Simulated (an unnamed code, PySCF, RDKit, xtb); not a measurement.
# KSiPHS: from the formula to a structure

Given the formula KSiPHS (odd number of electrons) and nothing else, which arrangement of the atoms is the most stable in the gas at 298.15 K, and what are its properties?

Plan: many cheap relaxations first (GFN2-xTB), then density-functional screening, relaxation at r2SCAN-D4/def2-SVP, vibrations and a final energy. The numbers are computed, not measured.

## Step 1: Candidates

A program enumerates the bonding patterns with one Lewis structure each (two rings at most, one unusual centre or charged pair), with their diastereomers. O–O, O–halogen and N–halogen bonds and N–N–N chains are not drawn. That gives 100 candidates, of which 1 could not be built in three dimensions.

c003 [SiH]=[P@](=S)[K]; c006 P=[Si+][K-][S]; c009 [P]=[Si]1[SH+][K-]1; c013 [Si]1=S=[P@@H+][K-]1; c023 [S]1=[P@+]2[K-][Si@H]12; c025 [SiH]1[P@]2[K-][S@+]12; c029 [Si]1=[P@@H]=[S+][K-]1; c040 [P@@H]1[Si]2[K-][S@+]12; c054 [Si]1=S=[P@H+][K-]1; c057 [KH-][Si+]1[P]S1; c068 [Si]#[P@@H][S][K]; c073 [P]1[Si@H]2[K-][S@+]12; c096 [Si]#P=[SH][K]; c124 S/P=[Si]\[K]; c126 [Si]#[SH]=[P][K]; c132 [SH]1=[P@+]2[K-][Si]12; c141 [SiH]=S=[P][K]; c143 [Si]1=[P@+]2[K-][S@H]12; c144 [P]=[Si](S)[K]; c154 [Si]1=[P@H+][K-][S]1; c155 [S]/[SiH]=[P]/[K]; c157 [K][S@]1=[Si][P@H]1; c164 [Si]1=[P@@H]2[K-][S@+]12; c169 S/P=[Si]/[K]; c172 [P]=[Si+][K-][SH]; c188 [Si]1=[P@H]2[K-][S@+]12; c189 [P]=[SiH][S][K]; c223 [Si]1=[P][K-][SH+]1; c237 [Si]1=[P@H]=[S+][K-]1; c257 P=S=[Si][K]; c260 [SiH]=[P@@+]1[S][K-]1; c268 [Si]1=[P@@H+][K-][S]1; c286 [Si]#[P+][K-][SH]; c288 [S]/[SiH]=[P]\[K]; c295 [Si]#[P@]1[SH+][K-]1; c307 [K][S@@H]1[Si]=P1; c321 [SH]1=[P@@+]2[K-][Si]12; c324 [Si]#[P@@]1[SH+][K-]1; c338 S=[P@@H]=[Si][K]; c345 P=[Si][S][K]; and 59 more.

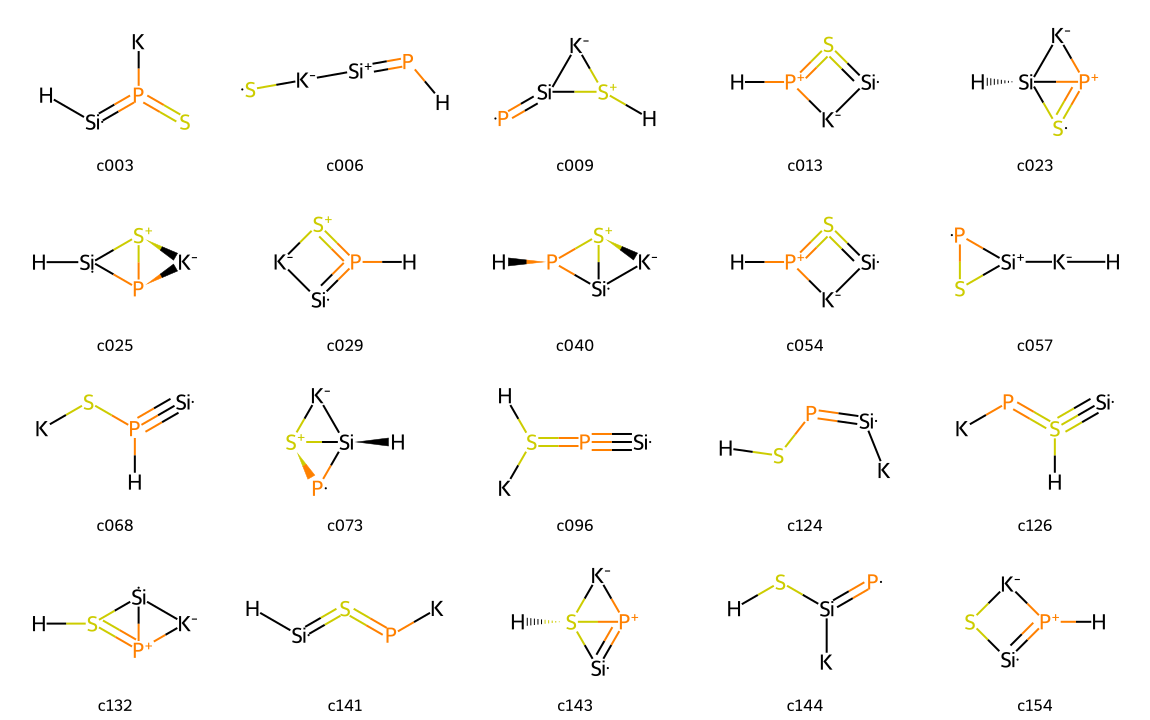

Structural formulas of the candidates (the first 20).

Candidates are built by distance geometry, with a force field where one applies, in up to four conformers (letters a to d). 10 starts with atoms placed at random are added, to find patterns that the rules miss.

## Step 2: Cheap relaxation of all starts

All 113 starts are relaxed the same way. One of them, c848b (enumerated, embedded by distance geometry and UFF), in full:

start.xyz reads:

```xyz
5
c848b
K      2.008015     3.456666     2.392329
P      1.101352     0.894819    -0.031722
S      1.289741     2.984498    -0.314868
Si    -0.684811     0.145422     0.593074
H     -0.807645    -1.280811     0.718602
```

Run with:

```bash
$ xtb start.xyz --gfn 2 --opt --uhf 1
```

The log of the run (excerpt; [...] marks lines left out):

```text
* xtb version 6.7.1
[...]
          :  # basis functions                  35          :
[...]
          :  # electrons                        17          :
[...]
          :  Hamiltonian                  GFN2-xTB          :
[...]
          :  net charge                          0          :
          :  unpaired electrons                  1          :
[...]
   *** convergence criteria satisfied after 22 iterations ***
[...]
   *** GEOMETRY OPTIMIZATION CONVERGED AFTER 26 ITERATIONS ***
[...]
   *** convergence criteria satisfied after 3 iterations ***
[...]
         ::                     SUMMARY                     ::
         :::::::::::::::::::::::::::::::::::::::::::::::::::::
         :: total energy              -8.230973024102 Eh    ::
         :: gradient norm              0.000499729406 Eh/a0 ::
         :: HOMO-LUMO gap              1.130400668739 eV    ::
         ::.................................................::
         :: SCC energy                -8.267618159364 Eh    ::
         :: -> isotropic ES            0.068741568100 Eh    ::
         :: -> anisotropic ES         -0.021138930621 Eh    ::
         :: -> anisotropic XC         -0.000673898944 Eh    ::
         :: -> dispersion             -0.005050687581 Eh    ::
         :: repulsion energy           0.036645135262 Eh    ::
         :: add. restraining           0.000000000000 Eh    ::
         :: total charge              -0.000000000000 e     ::
         :::::::::::::::::::::::::::::::::::::::::::::::::::::
[...]
         9        1.0001           -0.3032488              -8.2518 (HOMO)
        10                         -0.2617073              -7.1214 (LUMO)
[...]
     #   Z          covCN         q      C6AA      α(0)
     1  19 K        1.931     0.551   156.118    39.587
     2  15 P        2.259    -0.364   196.456    26.353
     3  16 S        1.679    -0.466   161.817    21.414
     4  14 Si       2.653     0.372   180.838    29.530
     5   1 H        0.910    -0.093     5.321     3.608
[...]
     #   Z sym  total        # sym  WBO       # sym  WBO       # sym  WBO
 ---------------------------------------------------------------------------
     1  19 K    0.757 --     4 Si   0.427     3 S    0.196
     2  15 P    3.268 --     3 S    1.725     4 Si   1.415
     3  16 S    2.045 --     2 P    1.725     1 K    0.196     4 Si   0.114
     4  14 Si   2.870 --     2 P    1.415     5 H    0.915     1 K    0.427
                             3 S    0.114
     5   1 H    0.991 --     4 Si   0.915
 ---------------------------------------------------------------------------
[...]
molecular dipole:
                 x           y           z       tot (Debye)
 q only:       -2.753       1.592       2.713
   full:       -2.069       1.384       2.135       8.336
molecular quadrupole (traceless):
[...]
          | TOTAL ENERGY               -8.230973024102 Eh   |
          | GRADIENT NORM               0.000499729406 Eh/α |
          | HOMO-LUMO GAP               1.130400668739 eV   |
           -------------------------------------------------
[...]
```

## Step 3: Distinct minima at GFN2-xTB

113 of the 113 relaxations converged; 78 ended on a minimum already found. 35 distinct structures remain, the lowest 22 here:

```tsv
label	start	SMILES after	spin	energy (kcal/mol)	note
c741a	drawn	[K][S]1[Si][PH]1 ‡	doublet	0.0	
c348b	drawn and random	[K][S]1[Si][PH]1 ‡	doublet	3.8	bonds changed
c747a	drawn	[SiH]1[P]2[K][S]12 ‡	doublet	3.9	bonds changed
c359a	drawn	[SiH]1[P][S][K]1 ‡	doublet	3.9	
c763a	drawn	[Si]1[PH]2[K][S]12 ‡	doublet	7.0	bonds changed
c345b	drawn	[Si]1[PH][K][S]1 ‡	doublet	7.4	bonds changed
c848a	drawn and random	[SiH]1[P]2[K][S]12 ‡	doublet	7.5	bonds changed
c345a	drawn	[Si]1[PH][K][S]1 ‡	doublet	8.8	bonds changed
c006a	drawn	[Si]1[PH][K][S]1 ‡	doublet	9.2	bonds changed
c407	random and drawn	[SiH]1[P][K][S]1 ‡	doublet	9.6	
c954a	drawn	[S][Si]1[PH][K]1 ‡	doublet	11.4	
c872a	drawn	[SiH][P]1[S][K]1 ‡	doublet	12.0	
c653a	drawn	[PH][Si][S][K] ‡	doublet	13.3	
c690	random	[Si]1[P]2[KH][S]12 ‡	doublet	16.7	
c537a	drawn	[Si]1[P]2[KH][S]12 ‡	doublet	16.9	bonds changed
c155a	drawn	[S]/[SiH]=[P]/[K]	doublet	18.3	
c362a	drawn	[KH][S]1[Si][P]1 ‡	doublet	18.5	bonds changed
c889a	drawn	[Si]1[P]2[KH][S]12 ‡	doublet	20.3	bonds changed
c738a	drawn	[S]1[Si]2[KH][P]12 ‡	doublet	20.4	bonds changed
c920a	drawn	[Si]1[P][K][SH]1 ‡	doublet	26.4	bonds changed
c815	random and drawn	[Si]1[P][K][SH]1 ‡	doublet	27.0	
c295a	drawn	[Si]1[P]2[SH][K]12 ‡	doublet	27.1	bonds changed
```

‡ marks the bonded skeleton alone, with all bonds drawn single: no Lewis structure was assigned that passes a check against the bond lengths.

GFN2-xTB has no spin polarisation, so it can't rank spin states and is rough for open shells.

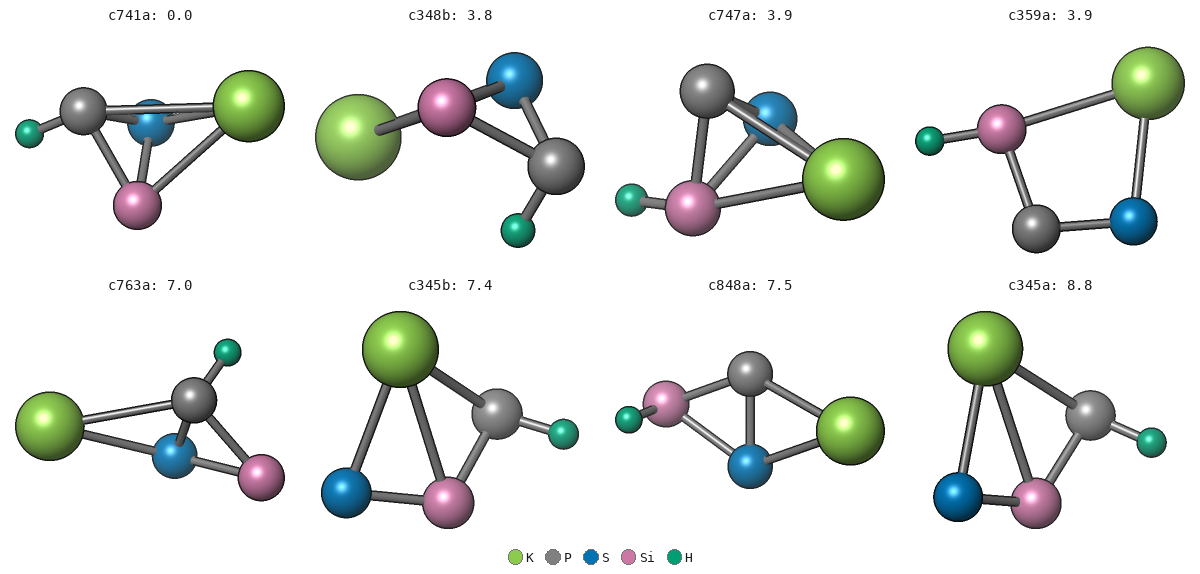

The 8 lowest minima that did not fall apart, with their GFN2-xTB energies in kcal/mol.

## Step 4: Screening with a density functional

A choice of the minima (the low ones first, few conformers of a pattern, up to a cap) and the lowest that fell apart get a single point at r2SCAN-D4/def2-SVP on the tight-binding geometry, and one at HF/STO-3G for comparison. Within 40 kcal/mol but not screened, among others: c006a, c889a, c738a, c920a, c815, c295a, c143a, c483a, c481a, c096a and 6 more. The first, c741a:

input.yaml reads:

```yaml
crystal:
  periodic: [false, false, false]
  atoms:
    - symbol: K
      position_ang: [-1.137626, 1.723086, 2.741414]
    - symbol: P
      position_ang: [0.836976, 2.003563, -0.108696]
    - symbol: S
      position_ang: [1.512186, 0.970236, 1.546919]
    - symbol: Si
      position_ang: [-0.132714, 0.023731, 0.278455]
    - symbol: H
      position_ang: [1.794998, 1.521811, -1.015686]
basis:
  gaussian:
    orbitals: def2-SVP
magnetization:
  spin_polarized: true
  initial_magnetization: 1
hamiltonian:
  xc: r2scan
  dispersion: d4
scf:
  lower_state_search: "off"
```

Run with:

```bash
$ dft run input.yaml --threads 1 --pin off --max-ram 2610MiB --events-out events.jsonl --progress --plain --runs-dir runs
```

The log of the run (excerpt; [...] marks lines left out):

```text
Warning: RAYON_NUM_THREADS=1 ignored (pool sized by the plan → 1); use --threads N
Functional definition: r2SCAN
  name "r2SCAN"
[...]
942 factors; their error is unknown
[...]
mean field -44329.63511384 eV, -1629.0840427279 hartree, gradient 5.3e-6 eV, S^2 0.759015; 0 other end points of the search recorded, 0 dependent functions left out
reference -44329.63519207 eV, -1629.0840456027 hartree; 33, 32 occupied and 50, 51 virtual orbitals, 942 factors
Total energy: -44329.67620590 eV, -1629.0855528331 hartree
Checks for a lower state left out: stability, starts, cluster_reference, orbital_swaps, neighbouring_geometries, increment
```

It took 13 s on 1 thread of Intel Xeon at 2.50GHz (Skylake/Cascade Lake), shared host.

Relative energies in kcal/mol, each column from its lowest structure that stays in one piece:

```tsv
label	SMILES	spin	GFN2-xTB	HF/STO-3G	r2SCAN-D4/def2-SVP
c345b	[Si]1[PH][K][S]1 ‡	doublet	7.4	3.1	0.0
c407	[SiH]1[P][K][S]1 ‡	doublet	9.6	0.0	2.2
c345a	[Si]1[PH][K][S]1 ‡	doublet	8.8	8.6	3.5
c653a	[PH][Si][S][K] ‡	doublet	13.3	20.2	9.6
c747a	[SiH]1[P]2[K][S]12 ‡	doublet	3.9	3.4	16.5
c741a	[K][S]1[Si][PH]1 ‡	doublet	0.0	5.0	17.2
c954a	[S][Si]1[PH][K]1 ‡	doublet	11.4	23.6	19.3
c348b	[K][S]1[Si][PH]1 ‡	doublet	3.8	8.1	19.7
c763a	[Si]1[PH]2[K][S]12 ‡	doublet	7.0	18.0	22.4
c155a	[S]/[SiH]=[P]/[K]	doublet	18.3	12.7	23.7
c848a	[SiH]1[P]2[K][S]12 ‡	doublet	7.5	14.4	24.6
c359a	[SiH]1[P][S][K]1 ‡	doublet	3.9	15.3	28.1
c872a	[SiH][P]1[S][K]1 ‡	doublet	12.0	33.5	34.5
c690	[Si]1[P]2[KH][S]12 ‡	doublet	16.7	81.0	75.1
c537a	[Si]1[P]2[KH][S]12 ‡	doublet	16.9	71.3	82.8
c362a	[KH][S]1[Si][P]1 ‡	doublet	18.5	74.5	83.3
```

‡ marks the bonded skeleton alone, with all bonds drawn single: no Lewis structure was assigned that passes a check against the bond lengths.

Measured from c345b, GFN2-xTB misplaces c537a by 73 kcal/mol against r2SCAN-D4/def2-SVP, so minima dropped on its energies alone could hide the lowest isomer.

## Step 5: Third filter: density-functional geometries

6 candidates are relaxed at r2SCAN-D4/def2-SVP (chosen among the lowest in one piece). The first, c345b:

input.yaml reads:

```yaml
crystal:
  periodic: [false, false, false]
  atoms:
    - {symbol: K, position_ang: [1.780240, 0.922919, -0.953166]}
    - {symbol: P, position_ang: [0.570746, -1.223546, -2.715956]}
    - {symbol: S, position_ang: [-1.228067, 1.180298, -0.755775]}
    - {symbol: Si, position_ang: [-1.022608, -0.770660, -1.307083]}
    - {symbol: H, position_ang: [0.621095, -2.565545, -2.419731]}
basis:
  gaussian: {orbitals: def2-SVP}
relax: {f_tol: 0.003}
hamiltonian: {xc: r2scan, dispersion: d4}
magnetization: {spin_polarized: true, initial_magnetization: 1}
```

Run with:

```bash
$ dft run input.yaml --threads 1 --pin off --max-ram 2610MiB --events-out events.jsonl --progress --plain --runs-dir runs
```

The log of the run (excerpt; [...] marks lines left out):

```text
Warning: RAYON_NUM_THREADS=1 ignored (pool sized by the plan → 1); use --threads N
[...]
Functional definition: r2SCAN
  name "r2SCAN"
[...]
942 factors; their error is unknown
[...]
mean field -44330.38079919 eV, -1629.1114461591 hartree, gradient 6.8e-5 eV, S^2 0.756365; 1 other end points of the search recorded, 0 dependent functions left out
[...]
reference -44330.38086366 eV, -1629.1114485281 hartree; 33, 32 occupied and 50, 51 virtual orbitals, 942 factors
relax step   1: F+E_penalty+E_count = -44330.42044218 eV  Δ(F+E_penalty+E_count) = +0.000e0 eV  max|allowed force component| = 1.298e0 eV/Å  Δτ_max = 0.0000 Å  (50 SCF iters, accepted)
[...]
relax step   3: F+E_penalty+E_count = -44330.51589740 eV  Δ(F+E_penalty+E_count) = -1.357e-2 eV  max|allowed force component| = 1.985e-1 eV/Å  Δτ_max = 0.0762 Å  (39 SCF iters, accepted)
[...]
relax step  11: F+E_penalty+E_count = -44330.52429013 eV  Δ(F+E_penalty+E_count) = -4.809e-6 eV  max|allowed force component| = 1.408e-3 eV/Å  Δτ_max = 0.0037 Å  (31 SCF iters, accepted)
942 factors; their error is unknown
[...]
mean field -44330.48495801 eV, -1629.1152739250 hartree, gradient 2.5e-5 eV, S^2 0.756334; 2 other end points of the search recorded, 0 dependent functions left out
[...]
reference -44330.48502413 eV, -1629.1152763547 hartree; 33, 32 occupied and 50, 51 virtual orbitals, 942 factors
Total energy: -44330.52435624 eV, -1629.1167217833 hartree
Atom 0 at     1.805295     1.134772    -0.948956 Å, force     0.000651     0.000099    -0.000081 eV/Å
Atom 1 at     0.692004    -1.296228    -2.591413 Å, force    -0.000998     0.001408     0.000871 eV/Å
Atom 2 at    -1.231008     1.148538    -0.670389 Å, force     0.000188    -0.001027    -0.000420 eV/Å
Atom 3 at    -1.014017    -0.739017    -1.405040 Å, force     0.000517    -0.000432    -0.000825 eV/Å
Atom 4 at     0.469132    -2.704600    -2.535914 Å, force    -0.000358    -0.000048     0.000455 eV/Å
Dipole moment:     1.546423     0.683539     0.419843 e Å
```

Run time: 5 min. Hardware: 1 thread of Intel Xeon at 2.50GHz (Skylake/Cascade Lake), shared host.

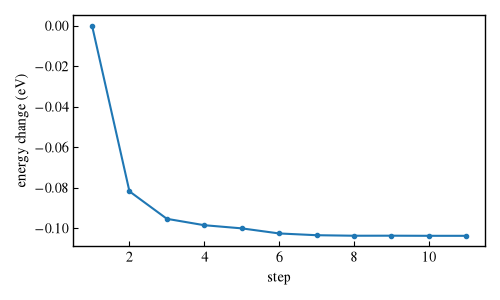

Energy along the run, all evaluated steps.

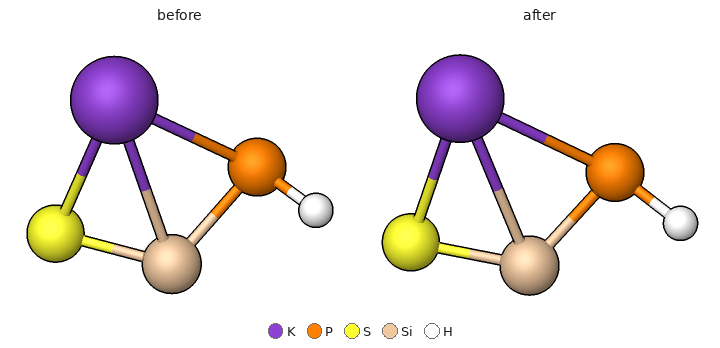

Before and after, at one scale.

After the run. Bond lengths: K1–P2 3.138 Å, K1–S3 3.049 Å, P2–Si4 2.151 Å, S3–Si4 2.037 Å, P2–H5 1.427 Å. Angles: K1–P2–Si4 78.0°, P2–K1–S3 72.4°, K1–S3–Si4 81.8°, P2–Si4–S3 121.6°, K1–P2–H5 143.1°, Si4–P2–H5 96.3°.

## Step 6: Ranking at r2SCAN-D4/def2-SVP

```tsv
label	spin	r2SCAN-D4/def2-SVP (kcal/mol)	r2SCAN-D4/def2-SVP, relaxed (kcal/mol)	time	note
c345a	doublet	3.5	0.0	5.4 min	same minimum as c345b
c345b	doublet	0.0	0.0	5 min	
c407	doublet	2.2	2.4	5.9 min	
c653a	doublet	9.6	10.8	4.3 min	
c747a	doublet	16.5	14.2	3.9 min	rearranged to [K][S]1[SiH][P]1 ‡
c741a	doublet	17.2	14.4	4.8 min	rearranged to [Si]1[PH]2[K][S]12 ‡
```

‡ marks the bonded skeleton alone, with all bonds drawn single: no Lewis structure was assigned that passes a check against the bond lengths.

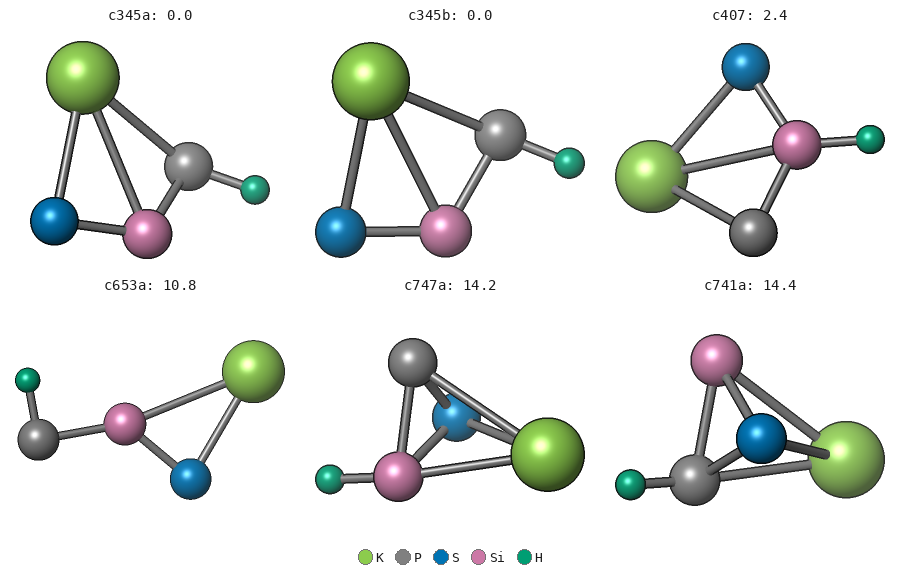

The relaxed structures, with energies at r2SCAN-D4/def2-SVP in kcal/mol.

## Step 7: Are they minima? Harmonic frequencies

The lowest few in one piece go on as finalists (c747a, c741a drop out). Harmonic vibrations at r2SCAN-D4/def2-SVP test each finalist and give the zero-point energy and the thermal terms. The first, c345b:

input.yaml reads:

```yaml
crystal:
  periodic: [false, false, false]
  atoms:
    - {symbol: K, position_ang: [1.805295, 1.134772, -0.948956]}
    - {symbol: P, position_ang: [0.692004, -1.296228, -2.591413]}
    - {symbol: S, position_ang: [-1.231008, 1.148538, -0.670389]}
    - {symbol: Si, position_ang: [-1.014017, -0.739017, -1.405040]}
    - {symbol: H, position_ang: [0.469132, -2.704600, -2.535914]}
basis:
  gaussian: {orbitals: def2-SVP}
phonons: {}
hamiltonian: {xc: {name: r2SCAN}, dispersion: d4}
magnetization: {spin_polarized: true, initial_magnetization: 1}
scf: {lower_state_search: off}
```

Run with:

```bash
$ dft run input.yaml --threads 1 --pin off --max-ram 2610MiB --events-out events.jsonl --progress --plain --runs-dir runs
```

The log of the run (excerpt; [...] marks lines left out):

```text
Warning: RAYON_NUM_THREADS=1 ignored (pool sized by the plan → 1); use --threads N
Functional definition: r2SCAN
  name "r2SCAN"
[...]
942 factors; their error is unknown
[...]
mean field -44330.48494995 eV, -1629.1152736289 hartree, gradient 6.0e-6 eV, S^2 0.756334; 0 other end points of the search recorded, 0 dependent functions left out
[...]
reference -44330.48501607 eV, -1629.1152760586 hartree; 33, 32 occupied and 50, 51 virtual orbitals, 942 factors
[...]
942 factors; their error is unknown
mean field -44330.48494373 eV, -1629.1152734001 hartree, gradient 2.2e-6 eV, S^2 0.756333; 0 other end points of the search recorded, 0 dependent functions left out
[...]
reference -44330.48500986 eV, -1629.1152758303 hartree; 33, 32 occupied and 50, 51 virtual orbitals, 942 factors
[...]
942 factors; their error is unknown
[...]
mean field -44330.48494790 eV, -1629.1152735533 hartree, gradient 1.9e-6 eV, S^2 0.756335; 0 other end points of the search recorded, 0 dependent functions left out
[...]
reference -44330.48501401 eV, -1629.1152759829 hartree; 33, 32 occupied and 50, 51 virtual orbitals, 942 factors
Total energy: -44330.52434818 eV, -1629.1167214871 hartree
Atom 0 at     1.805295     1.134772    -0.948956 Å, force     0.000755     0.000140    -0.000192 eV/Å
Atom 1 at     0.692004    -1.296228    -2.591413 Å, force    -0.001124     0.001077     0.001014 eV/Å
Atom 2 at    -1.231008     1.148538    -0.670389 Å, force    -0.000232    -0.000839     0.000083 eV/Å
Atom 3 at    -1.014017    -0.739017    -1.405040 Å, force     0.000996    -0.000354    -0.001432 eV/Å
Atom 4 at     0.469132    -2.704600    -2.535914 Å, force    -0.000394    -0.000024     0.000527 eV/Å
Dipole moment:     1.546417     0.683537     0.419844 e Å
Vibrations: 69.13 144.02 167.18 205.09 343.47 471.72 639.32 673.98 2402.99 cm⁻¹, zero-point energy 0.317207 eV
Checks for a lower state left out: stability, starts, cluster_reference, orbital_swaps, neighbouring_geometries, increment
```

It took 5.4 min on 1 thread of Intel Xeon at 2.50GHz (Skylake/Cascade Lake), shared host.

## Step 8: Zero-point energy and free-energy terms

At 298.15 K and 1 atm, ideal gas, rigid rotor and harmonic oscillator:

```tsv
label	SMILES	spin	point group	lowest mode (cm⁻¹)	zero-point (kcal/mol)	G − E (kcal/mol)
c345b	[Si]1[PH][K][S]1 ‡	doublet	C1	69	7.3	-13.7
c407	[SiH]1[P][K][S]1 ‡	doublet	C1	90	7.4	-13.5
c653a	[PH][Si][S][K] ‡	doublet	Cs	41	7.1	-14.2
```

Chiral structures get −RT ln 2 for their mirror image.

‡ marks the bonded skeleton alone, with all bonds drawn single: no Lewis structure was assigned that passes a check against the bond lengths.

[end of part 1 of 2]
